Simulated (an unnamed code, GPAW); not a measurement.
# Geometry or basis: what sets the conductance of CN in line between two Rh chains, part 2 of 3

Aim: the conductance of CN in line between two Rh chains after relaxation, and whether geometry, basis or functional moves it most.

GPAW 26.7.0 and the unnamed code; unnamed-code plane waves; relaxation of the junction with the lead ends held; PAW set soft_1 (the session's first sound run).

So far. Step 2 (Relaxing the atoms): The relaxation lowered the energy of the cell by 1.20 eV.

**3. Plane-wave reference (PBE)**

A plane-wave run comes first: its basis does not favour the atoms, so it serves as the reference for the orbital bases.

This step: unnamed-code plane waves; Landauer transmission by layers, zero bias; PAW set soft_1 (unnamed code).

Input file input.yaml:

```yaml
crystal:
  lattice:
    - [9.0, 0.0, 0.0]
    - [0.0, 9.0, 0.0]
    - [0.0, 0.0, 39.1873]
  atoms:
    - { symbol: Rh, position: [0.5, 0.5, 0.0293462423] }
    - { symbol: Rh, position: [0.5, 0.5, 0.0880387268] }
    - { symbol: Rh, position: [0.5, 0.5, 0.1467312114] }
    - { symbol: Rh, position: [0.5, 0.5, 0.2054236959] }
    - { symbol: Rh, position: [0.5, 0.5, 0.2641161805] }
    - { symbol: Rh, position: [0.5, 0.5, 0.3228086651] }
    - { symbol: Rh, position: [0.5083677687, 0.4619847951, 0.3799996778] }
    - { symbol: Rh, position: [0.4913080493, 0.5734717697, 0.4334941524] }
    - { symbol: C, position: [0.4999094309, 0.5171307176, 0.4817158184] }
    - { symbol: "N", position: [0.5021436146, 0.501910265, 0.511942205] }
    - { symbol: Rh, position: [0.5003686701, 0.477426264, 0.5640155374] }
    - { symbol: Rh, position: [0.507935945, 0.5363160824, 0.6199093349] }
    - { symbol: Rh, position: [0.5, 0.5, 0.6771913349] }
    - { symbol: Rh, position: [0.5, 0.5, 0.7358838195] }
    - { symbol: Rh, position: [0.5, 0.5, 0.7945763041] }
    - { symbol: Rh, position: [0.5, 0.5, 0.8532687886] }
    - { symbol: Rh, position: [0.5, 0.5, 0.9119612732] }
    - { symbol: Rh, position: [0.5, 0.5, 0.9706537577] }
kpoints:
  mp_grid: { grid: [1, 1, 2] }
hamiltonian:
  xc: pbe
  pseudopotentials: { kind: paw, paw: { folder: soft_1 } }
scf:
  occupations: { method: fermi_dirac, width: 0.1 }
output:
  transmission:
    leads: [[0, 1]]
    e_range: [-2, 2]
    de: 0.025
    kmesh: [1, 1]
    reduced_basis: true
  write_potential: true
  write_density: true
  volumetric_format: npy
```

Started as:

```console
$ dft run input.yaml --threads 4 --pin off --max-ram 8192MiB --backend cpu --events-out ev --progress --plain --runs-dir out
```

Numbers of over 12 decimals in the logs are rounded to 6 here.

What it wrote:

```text
[...]
Crystal: 18 atoms, lattice volume = 3174.171 Å³
Basis set: ecut = 420 eV, 61927 PW (Γ)
Bands: 169, of which v1, the nominal top of the filled ones, is band 141 counted from 1 (140 counted from 0)
Symmetry: 1 space group operations
[...]
k-points: 2
[...]
SCF iter   1: F=—  HF=-103035.146966 eV  |F-HF|=—  |Δ(HF+E_count)|=         —  Δρ=2.86e-2  dr2=1.97e1  ethr=3.10e-3  ⟨swp⟩=6.0  Hψ=1264  notcnv=0  defer=2
[...]
SCF iter  13: F=-103029.912102 eV  HF=-103029.912102 eV  |F-HF|=6.12e-8  |Δ(HF+E_count)|=   8.11e-9  Δρ=1.05e-6  dr2=7.71e-8  ethr=3.56e-11  ⟨swp⟩=14.5  Hψ=1031  notcnv=0
SCF 1 converged in 13 iterations: F = -103029.912102 eV  dr2 = 7.71e-8
[...]
transmission: 49 of 294 steps passed
transmission: 98 of 294 steps passed
[...]
transmission: 294 of 294 steps passed
WARN: The output density's exchange-correlation potential varies sharply where the density is thin. Do not read a vacuum level from v_tot or v_xc, or from such a field of the output density. On a cell that repeats whose density bears no net charge and no dipole along the vacuum's axis use v_es (v_loc + v_h of the components); under efield.dipole_correction with no amplitude use v_es + v_field, which holds any externa [...]
SCF converged after 13 iterations
Free energy (F): -103029.912102 eV
[...]
Internal energy: -103028.351896 eV  (E = F + TS)
E sigma→0 (E₀):  -103029.131999 eV
Entropy (-TS):   -1.560206 eV (-86.678 meV/atom)
Fermi energy:    -3.306111 eV
[...]
--- Band table (eV) ---
  k-point 0: bands = [... 137 lower, -3.4368, -3.4263, -3.4096, -3.4080, -3.3206, -3.2433, -3.1403, -3.1004, ... 24 higher]
  k-point 1: bands = [... 137 lower, -3.4107, -3.4103, -3.4011, -3.3900, -3.3499, -3.2416, -3.1984, -3.1044, ... 24 higher]
--- Transmission ---
  basis      : 717 plane waves across, 49 finite elements along
  points     : 1, standing for a mesh of 1 x 1
  filling    : by the input's occupations and mesh, since the crystals that have channels conduct as metals do. If one of these is a semiconductor, that mesh has misplaced its level
  energies   : 161 from -2.000000 to 2.000000 eV about the Fermi level, 0.025000 eV apart; the leads are filled to 0.000000 eV, and channels, transmission and decay are at 0.000000 eV
  crystal 0  : Rh1, at the sites [0, 1], period 2.3000 Å, over 27.60 Å; its Hamiltonian steps by up to 5.7 meV
    offset         : up to 0.0000 Å between an atom of the period and one for which it stands
    filled         : 66.2 meV over the level at which it is neutral
    channels       : 4.000000e0 a spin
    conductance    : 3.8983e14 S/m² at 300 K; may be off by some 0.0 % by where its bands' edges are placed, 14.7 % from the distance to neutral
  junction   : crystal 0 to crystal 0, 0.70 to 37.59 Å
    transmission   : 1.165531e0 a spin
    error estimate : 1.796891e-4 a spin from the reduction of the transverse basis, at the most 2.247568e-3 at -0.125000 eV
    conductance    : 1.1099e14 S/m² at 300 K (1.1102e14 on every other energy)
    error estimate : 0.0 % from the energy spacing and 0.0 % from band edges of the leads and from resonances (wavevectors taken as independent; lower de), 0.0 % from the reduction of the transverse basis, 2.9 % from the steps of its leads' Hamiltonians or their offsets (lay more layers), 12.2 % from the distance to neutral
    resistance     : 6.4442e-3 Ω µm² beyond half of each lead's own
```

Wall time 2.1 min (4 threads of Arm Neoverse V1, shared host); peak memory 4.9 GiB; 6 min of CPU time.

In the SCF lines HF is the Harris–Foulkes energy and dr2 the Hartree energy of the density residual, in eV; the loop may stop once dr2 is under the threshold and the program's other checks hold. Hψ counts applications of the Hamiltonian.

Numbers from this step:

| Quantity | Value |
| --- | --- |
| free energy | -103029.9121 eV |
| lead level | 0 eV from the Fermi level |
| transmission at the Fermi level (one spin) | 1.166 |
| open channels of the lead at the Fermi level (one spin) | 4 |
| step of the potential along the lead | 5.7 meV |
| offset of the lead | 0 Å |
| filling of the lead less its bulk value, in size | 66.2 meV |
| conductance | 1.160 G₀ |

One spin. Transmission, zone mean against energy, zero at the Fermi level:

```
energy (eV)  transmission, zone mean
     -2.000                    0.586
     -1.800                    0.622
     -1.600                    0.605
     -1.400                    0.534
     -1.200                    0.583
     -1.000                    0.744
     -0.800                    0.995
     -0.650                     1.30
     -0.600                     1.25
     -0.400                     1.08
     -0.275                     1.32
     -0.200                     1.23
     -0.075                     1.40
      0.000                     1.17
      0.200                    0.668
      0.400                    0.423
      0.600                    0.286
      0.800                    0.190
      1.000                   0.0539
      1.200                   0.0235
      1.400                   0.0252
      1.600                   0.0263
      1.800                   0.0281
      2.000                   0.0309
```

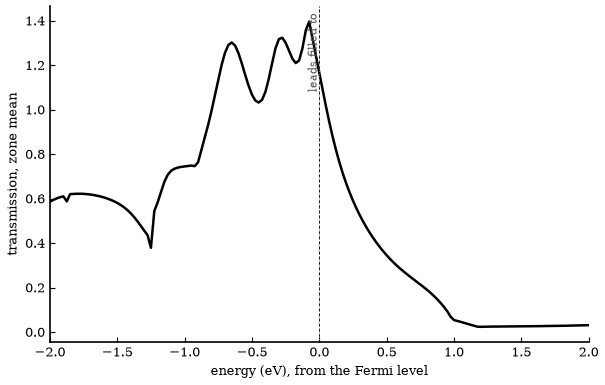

Transmission, zone mean, plotted against energy.

One spin. The open channels, zone mean by energy, zero at the Fermi level:

```csv
energy (eV),"open channels, zone mean"
-2.000,3
-1.500,3
-1.000,5
-0.500,6
0.000,4
0.500,4
1.000,3
1.500,1
2.000,1
```

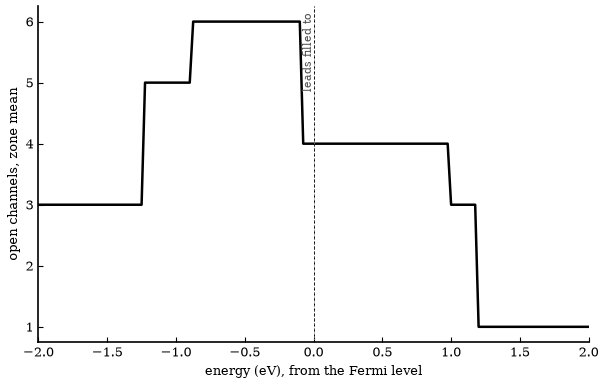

Open channels, zone mean against energy.

Crystal 0, spin -, k parallel (0, 0); distinct values, listed up to 1.5 1/Å. The Im kz of the slowest decaying states by energy, zero at the Fermi level:

```csv
energy (eV),decay 1 (Å⁻¹),decay 2 (Å⁻¹),decay 3 (Å⁻¹),decay 4 (Å⁻¹)
-2.000,0.594,0.688,0.688,1.31
-1.500,0.417,0.418,0.440,1.26
-1.000,0.185,1.21,1.21,1.25
-0.500,1.15,1.20,1.31,1.44
0.000,0.218,0.218,1.10,1.14
0.500,0.535,0.535,1.04,1.08
1.000,0.0553,0.684,0.684,0.980
1.500,0.132,0.132,0.279,0.783
2.000,0.180,0.180,0.381,0.856
```

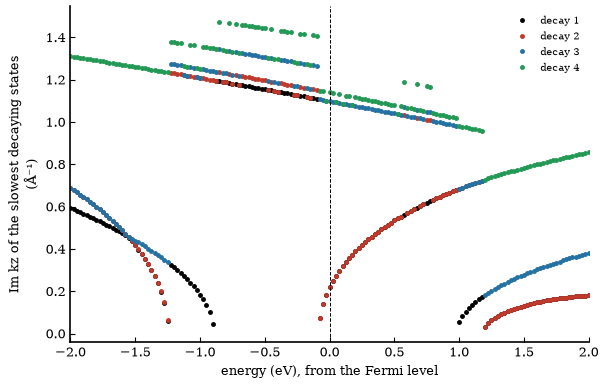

Im kz of the slowest decaying states, plotted against energy.

Crystal 0, spin -, k parallel (0, 0). The Re kz of states that move upwards by energy, zero at the Fermi level:

| energy (eV) | channel 1 (Å⁻¹) | channel 2 (Å⁻¹) | channel 3 (Å⁻¹) | channel 4 (Å⁻¹) | channel 5 (Å⁻¹) | channel 6 (Å⁻¹) |
| --- | --- | --- | --- | --- | --- | --- |
| -2.0000 | -0.721 | -0.720 | 0.678 | - | - | - |
| -1.7500 | -0.668 | -0.668 | 0.709 | - | - | - |
| -1.5000 | -0.619 | -0.618 | 0.741 | - | - | - |
| -1.2500 | -0.570 | -0.570 | 0.773 | - | - | - |
| -1.0000 | -0.523 | -0.523 | 0.433 | 0.433 | 0.807 | - |
| -0.7500 | -0.476 | -0.476 | 0.213 | 0.640 | 0.641 | 0.843 |
| -0.5000 | -0.430 | -0.430 | 0.352 | 0.829 | 0.829 | 0.882 |
| -0.2500 | -0.384 | -0.384 | 0.448 | 0.924 | 1.04 | 1.04 |
| 0.0000 | -0.337 | -0.337 | 0.526 | 0.971 | - | - |
| 0.2500 | -0.288 | -0.288 | 0.591 | 1.03 | - | - |
| 0.5000 | -0.237 | -0.237 | 0.647 | 1.09 | - | - |
| 0.7500 | -0.181 | -0.181 | 0.696 | 1.18 | - | - |
| 1.0000 | -0.113 | -0.112 | 0.740 | - | - | - |
| 1.2500 | 0.780 | - | - | - | - | - |
| 1.5000 | 0.816 | - | - | - | - | - |
| 1.7500 | 0.849 | - | - | - | - | - |
| 2.0000 | 0.880 | - | - | - | - | - |

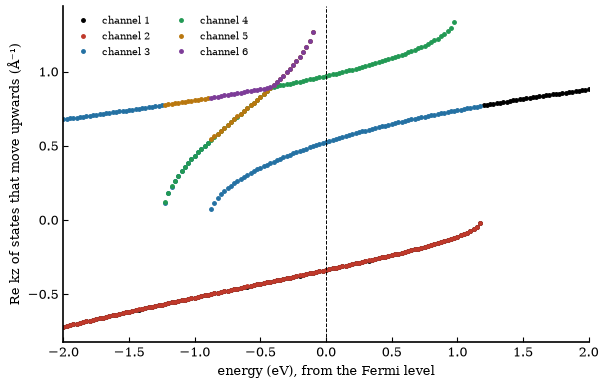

Re kz of states that move upwards, plotted against energy.

The electrostatic potential energy of an electron (with the applied field's), less the Fermi level, planar mean oscillates, so the rows of the table below give means over windows of 2.32 Å about each position, cut where the curve ends. Its first 14 maxima inside the range that stand out by 2 % of the span (Å: eV): 2.3: 4.89, 4.6: 4.88, 7.0: 4.88, 9.1: 4.87, 11.5: 4.86, 13.8: 4.82, 16.0: 4.56, 18.1: 4.93, 19.4: 4.82, 20.8: 5.05, 23.2: 4.73, 25.4: 4.85, 27.7: 4.84, 30.0: 4.88. Its first 14 minima: 1.2: 3.07, 3.5: 3.07, 5.8: 3.07, 8.0: 3.07, 10.3: 3.06, 12.6: 3.02, 14.9: 2.98, 17.0: 2.98, 18.9: 4.25, 20.0: 4.44, 22.1: 2.98, 24.2: 3.04, 26.6: 3.03, 28.9: 3.05.

Electrostatic potential energy of an electron (with the applied field's), less the Fermi level, planar mean against z; means over each step:

```csv
z (Å),"electrostatic potential energy of an electron (with the applied field's), less the Fermi level, planar mean (eV)"
1.16,3.99
3.48,3.99
5.80,3.99
8.12,3.99
10.44,3.97
12.76,3.94
15.08,3.84
17.40,3.95
19.72,4.61
22.04,3.93
24.36,3.95
26.68,3.96
29.00,3.97
31.32,4.00
33.64,3.99
35.96,4.00
38.28,3.82
```

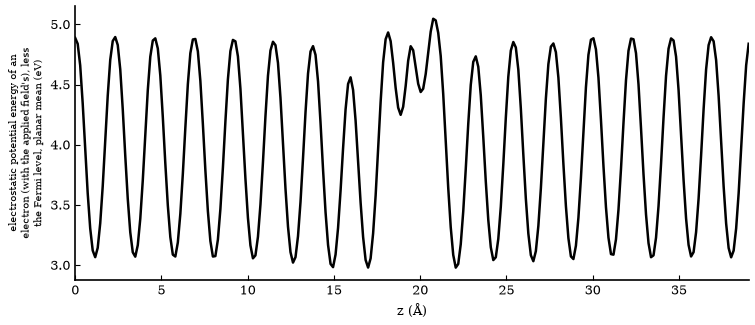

Electrostatic potential energy of an electron (with the applied field's), less the Fermi level, planar mean, plotted against z.

The valence density, planar mean oscillates, so the rows of the table below give means over windows of 2.32 Å about each position, cut where the curve ends. Its first 14 maxima inside the range that stand out by 2 % of the span (Å: e/Å³): 1.2: 0.199, 3.5: 0.199, 5.8: 0.197, 8.0: 0.196, 10.3: 0.198, 12.6: 0.199, 14.9: 0.197, 17.0: 0.197, 19.9: 0.0582, 22.1: 0.197, 24.2: 0.198, 26.6: 0.199, 28.9: 0.198, 31.2: 0.196. Its first 14 minima: 2.3: 0.0219, 4.6: 0.0220, 7.0: 0.0223, 9.1: 0.0222, 11.5: 0.0219, 13.8: 0.0241, 16.0: 0.0265, 18.0: 0.0253, 21.0: 0.0175, 23.2: 0.0251, 25.4: 0.0241, 27.7: 0.0217, 30.0: 0.0222, 32.2: 0.0223.

The valence density, planar mean by z; means over each step:

| z (Å) | valence density, planar mean (e/Å³) |
| --- | --- |
| 1.16 | 0.0907 |
| 3.48 | 0.0907 |
| 5.80 | 0.0907 |
| 8.12 | 0.0907 |
| 10.44 | 0.0907 |
| 12.76 | 0.0911 |
| 15.08 | 0.0930 |
| 17.40 | 0.0918 |
| 19.72 | 0.0432 |
| 22.04 | 0.0896 |
| 24.36 | 0.0916 |
| 26.68 | 0.0908 |
| 29.00 | 0.0907 |
| 31.32 | 0.0907 |
| 33.64 | 0.0906 |
| 35.96 | 0.0907 |
| 38.28 | 0.105 |

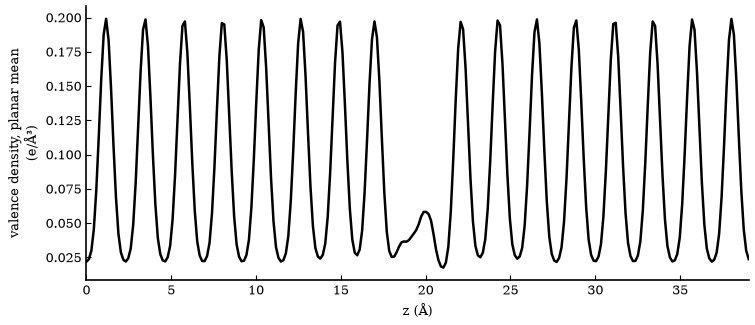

Valence density, planar mean, plotted against z.

The largest of the program's own error estimates on the conductance is 12 %. T at the Fermi level is 1.17 of 4 open channels a spin.

**4. GPAW, dzp**

Localised orbitals split the wire into layers that couple to their neighbours alone, which is what the Green's function method needs; double zeta with polarisation is the usual level for numbers.

This step: GPAW LCAO, PAW setups; Landauer transmission from Green's functions with principal layers (ASE), zero bias (GPAW 26.7.0).

Input file run.py:

```python
import json
import numpy as np
from ase import Atoms
from ase.transport.calculators import TransportCalculator
from gpaw import GPAW, FermiDirac
from gpaw.lcao.tools import get_lcao_hamiltonian
from scipy.linalg import eigh

# The junction with lead layers at both ends, along the third cell vector
device = Atoms(
    ['Rh', 'Rh', 'Rh', 'Rh', 'Rh', 'Rh', 'Rh', 'Rh', 'C', 'N', 'Rh', 'Rh', 'Rh', 'Rh', 'Rh', 'Rh', 'Rh', 'Rh'],
    positions=[
        [4.50000, 4.50000, 1.15000],
        [4.50000, 4.50000, 3.45000],
        [4.50000, 4.50000, 5.75000],
        [4.50000, 4.50000, 8.05000],
        [4.50000, 4.50000, 10.35000],
        [4.50000, 4.50000, 12.65000],
        [4.57531, 4.15786, 14.89116],
        [4.42177, 5.16125, 16.98747],
        [4.49918, 4.65418, 18.87714],
        [4.51929, 4.51719, 20.06163],
        [4.50332, 4.29684, 22.10225],
        [4.57142, 4.82684, 24.29257],
        [4.50000, 4.50000, 26.53730],
        [4.50000, 4.50000, 28.83730],
        [4.50000, 4.50000, 31.13730],
        [4.50000, 4.50000, 33.43730],
        [4.50000, 4.50000, 35.73730],
        [4.50000, 4.50000, 38.03730]],
    cell=[[9.0, 0.0, 0.0], [0.0, 9.0, 0.0], [0.0, 0.0, 39.1873]],
    pbc=True)

# One principal layer of the lead: the first 5 atoms of the device
lead = Atoms(
    ['Rh', 'Rh', 'Rh', 'Rh', 'Rh'],
    positions=[
        [4.50000, 4.50000, 1.15000],
        [4.50000, 4.50000, 3.45000],
        [4.50000, 4.50000, 5.75000],
        [4.50000, 4.50000, 8.05000],
        [4.50000, 4.50000, 10.35000]],
    cell=[[9.0, 0.0, 0.0], [0.0, 9.0, 0.0], [0.0, 0.0, 11.5]],
    pbc=True)

settings = dict(mode='lcao', basis='dzp', xc='PBE', h=0.18,
                occupations=FermiDirac(0.1), maxiter=250,
                mixer=dict(beta=0.1, nmaxold=8, weight=100.0),
                convergence=dict(density=0.0001))
energies = np.arange(-2, 2 + 1e-9, 0.025)
eta = 0.0001
n1, n2 = 1, 1
# k and -k transmit alike, so half of the mesh across the current serves
mesh = [(i, j) for i in range(n1) for j in range(n2) if (i, j) <= (-i % n1, -j % n2)]
weights = np.array([1 if (i, j) == (-i % n1, -j % n2) else 2 for i, j in mesh]) / (n1 * n2)

# [... helper functions left out ...]
fermi_lead = ground_state(lead, (1, 1, 10), 'lead.txt')
fermi_device = ground_state(device, (1, 1, 2), 'device.txt')
# [... loop over the mesh left out, but for ...]
        # Shift the lead onto the potential of the device's first layer
        shift = ((H[:, 0, 0] - H0[:, 0, 0]) / S0[0, 0]).real.mean()
# [...]
kT = 8.617333e-5 * 300
bias = [0.1, 0.2, 0.5, 1.0, 1.5, 2.0]
# [... integrals and printing left out ...]
```

Started as:

```console
$ OMP_NUM_THREADS=1 OPENBLAS_NUM_THREADS=1 python run.py
```

What it wrote:

```text
basis functions: device 458, principal layer 135
Fermi level: lead -3.7261 eV, device -3.7474 eV; lead shifted by -0.0022 eV
largest coupling past the next layer 2.07e-04 eV, largest misfit of the first layer 0.063 eV
  E-E_F (eV)   T (one spin)  [channel counts left out]
    -2.000    5.3483e-01
    -1.975    5.4259e-01
    -1.950    5.4967e-01
    -1.925    5.5609e-01
    -1.900    5.6183e-01
    -1.875    5.6691e-01
    -1.850    5.7136e-01
    -1.825    5.7521e-01
    -1.800    5.7849e-01
    -1.775    5.8124e-01
    -1.750    5.8351e-01
    -1.725    5.8534e-01
    -1.700    5.8675e-01
    -1.675    5.8779e-01
    -1.650    5.8848e-01
    -1.625    5.8882e-01
[...]
1.825    2.9272e-02
     1.850    2.9667e-02
     1.875    3.0085e-02
     1.900    3.0527e-02
     1.925    3.0994e-02
     1.950    3.1488e-02
     1.975    3.2010e-02
     2.000    3.2562e-02
conductance at 300 K: 1.2433 G0 a cell; thermopower 19.14 uV/K
current from the zero-bias T(E) at 0.1 V: 9.5204 uA
current from the zero-bias T(E) at 0.2 V: 18.47 uA
current from the zero-bias T(E) at 0.5 V: 41.883 uA
current from the zero-bias T(E) at 1.0 V: 72.042 uA
current from the zero-bias T(E) at 1.5 V: 100.23 uA
current from the zero-bias T(E) at 2.0 V: 118.21 uA
```

This step gave:

| Quantity | Value |
| --- | --- |
| conductance | 1.243 G₀ |
| largest coupling past the next principal layer | 2.07e-4 eV |
| largest misfit of the first principal layer | 0.06316 eV |
| shift that aligns the lead | -0.002228 eV |
| basis functions of the junction | 458 |
| basis functions of a principal layer | 135 |
| transmission at the Fermi level (one spin) | 1.274 |

One spin. Transmission, zone mean against energy, zero at the Fermi level:

| energy (eV) | transmission, zone mean |
| --- | --- |
| -2.000 | 0.535 |
| -1.800 | 0.578 |
| -1.600 | 0.589 |
| -1.400 | 0.575 |
| -1.200 | 0.515 |
| -1.000 | 0.722 |
| -0.800 | 0.883 |
| -0.600 | 1.33 |
| -0.575 | 1.34 |
| -0.400 | 1.05 |
| -0.200 | 1.37 |
| -0.050 | 1.45 |
| 0.000 | 1.27 |
| 0.200 | 0.620 |
| 0.400 | 0.392 |
| 0.600 | 0.263 |
| 0.800 | 0.152 |
| 1.000 | 0.0404 |
| 1.200 | 0.0242 |
| 1.400 | 0.0255 |
| 1.600 | 0.0266 |
| 1.800 | 0.0289 |
| 2.000 | 0.0326 |

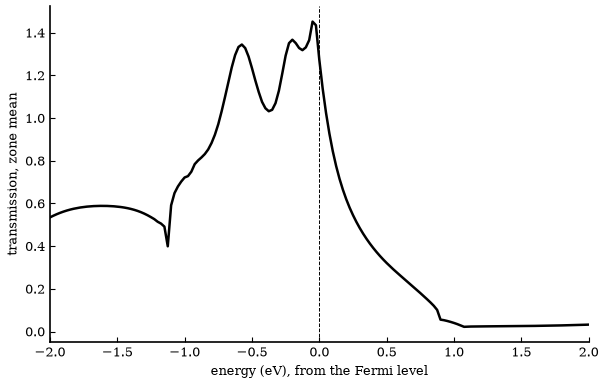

Transmission, zone mean, plotted against energy.

Not self-consistent under bias; the bias window is split evenly. Current through one cell, from the zero-bias transmission against bias:

| bias (V) | current through one cell, from the zero-bias transmission (μA) |
| --- | --- |
| 0.100 | 9.52 |
| 0.200 | 18.5 |
| 0.500 | 41.9 |
| 1.000 | 72.0 |
| 1.500 | 100 |
| 2.000 | 118 |

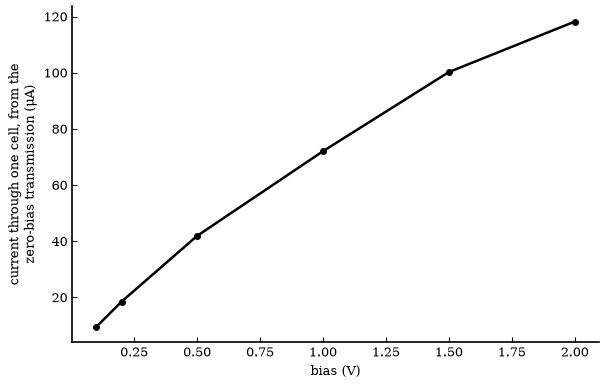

Current through one cell, from the zero-bias transmission against bias.

Transmission of the three most open eigenchannels against energy, zero at the Fermi level:

| energy (eV) | channel 1 | channel 2 | channel 3 |
| --- | --- | --- | --- |
| -2.000 | 0.277 | 0.212 | 0.0456 |
| -1.500 | 0.271 | 0.222 | 0.0924 |
| -1.000 | 0.353 | 0.313 | 0.0555 |
| -0.500 | 0.653 | 0.551 | 0.0299 |
| 0.000 | 0.589 | 0.517 | 0.168 |
| 0.500 | 0.183 | 0.0923 | 0.0464 |
| 1.000 | 0.0269 | 0.0134 | 8.5e-5 |
| 1.500 | 0.0258 | 7.6e-8 | 0 |
| 2.000 | 0.0326 | 7.8e-8 | 0 |

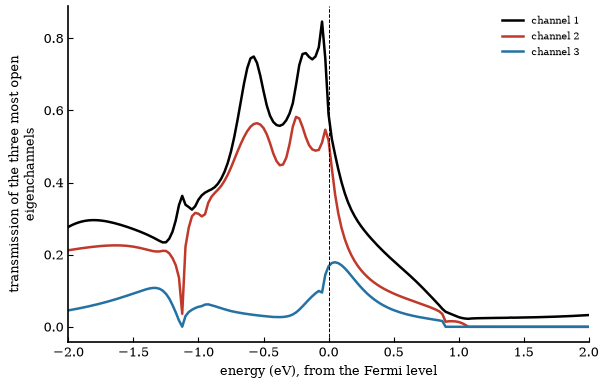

Transmission of the three most open eigenchannels, plotted against energy.

At the Fermi level T is 1.27 against 1.17 in plane waves. Couplings past the next layer reach 2.1e-4 eV, small enough to drop; the matrix elements of the cell's first layer differ from the bulk lead's by up to 0.063 eV. That layer keeps its own values in the calculation, and only beyond it is the lead taken as perfect. The Fermi levels of lead and junction count from different zeros of potential, one for each periodic cell; with both set to zero, the small remaining shift is what aligns them. By hand: G = 1.243 × 77.48 μS = 96.3 μS, a resistance of 10.4 kΩ; at 0.1 V a linear junction would pass 9.63 μA, and the integral over the bias window gives 9.52 μA.

(Continued in part 3 of 3.)

[Logs are printed without paths, hosts, clocks, repeated set-up lines and the standing remarks that a program may print on its own settings, such as how far it seeks lower states.]

[Hosts, paths, dates, database ids (printed as entryN), source tags and the programs' standing remarks are cut or masked in the printed files.]
